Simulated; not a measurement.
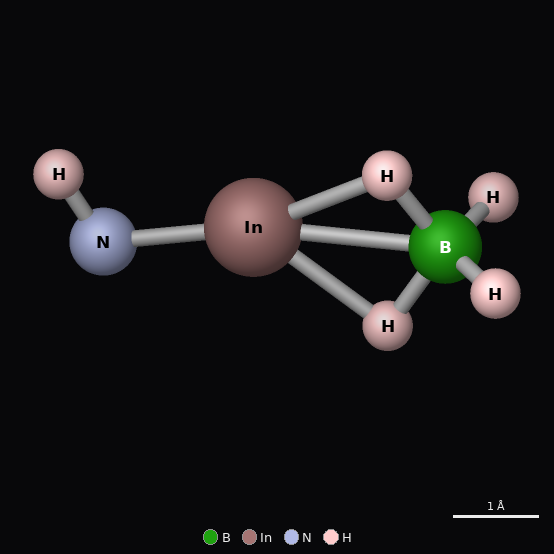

The picture comes from a calculation with the program.

Ball-and-stick drawing of a structure. Every bond is drawn as one stick, whatever its order.

Question: Which formula does it have?

Answer: BH₅InN, 8 atoms: 1 boron, 5 hydrogen, 1 indium and 1 nitrogen.

Question: How many bonds of each kind are drawn?

Answer: 4 B–H, 2 In–H, 1 B–In, 1 In–N, 1 N–H. Sticks follow a distance rule.

Question: How many sets of symmetry-equivalent atoms are there?

Answer: 8: 1 B, 1 In, 1 N, 1 H, 1 H, 1 H, 1 H, 1 H.

Question: What is the point group of this geometry?

Answer: C1.

The PBE0-D4/def2-TZVP run behind this (8 atoms in its input) took 34 s of wall time on 2 threads of Arm Neoverse V1. The host was shared, so the time is rough. The program was a development build.
